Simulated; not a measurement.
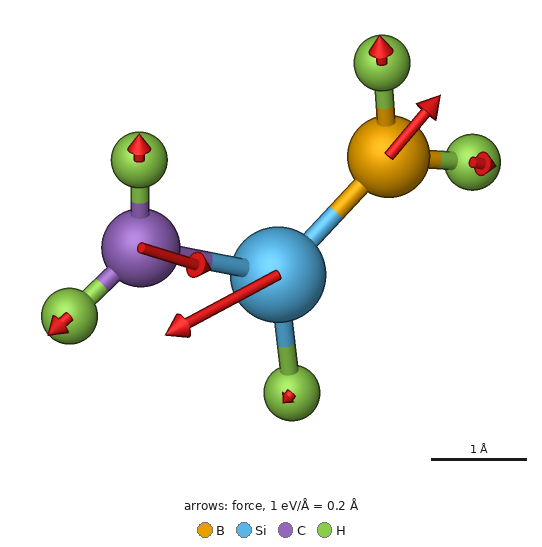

Starting geometry of CH5BSi with the computed forces as red arrows. The picture is a ball-and-stick view, seen at a tilt.

These are results of RKS PBE-D4/def2-SVP, not measurements. (force threshold 0.03 eV/Å; at most 250 steps)

> Is this structure relaxed? If not, where do the atoms go?

It isn't relaxed: the largest force vector, on the Si atom, is 7.42 eV/Å. The final displacements follow the starting forces only in part (cosine between the two patterns 0.56). The atom that moves furthest after the best rigid fit is an H atom (0.32 Å). By element the largest moves are H 0.32 Å, B 0.14 Å, C 0.12 Å, Si 0.12 Å. Some distances before and after: B–Si 1.722 → 1.967 Å, C–Si 1.966 → 1.750 Å, B–H 1.150 → 1.216 Å, C–H 1.060 → 1.103 Å. Bond angles that change, for instance: C–Si–H 123.3° → 116.3°, B–Si–H 117.6° → 124.0°, H–B–H 115.0° → 119.4°. After 8 geometry steps the energy has fallen by 1.327 eV. The largest force component goes from 6.4 to 0.0051 eV/Å. Cost: 10 s on 2 threads of Arm Neoverse V1 (shared host).
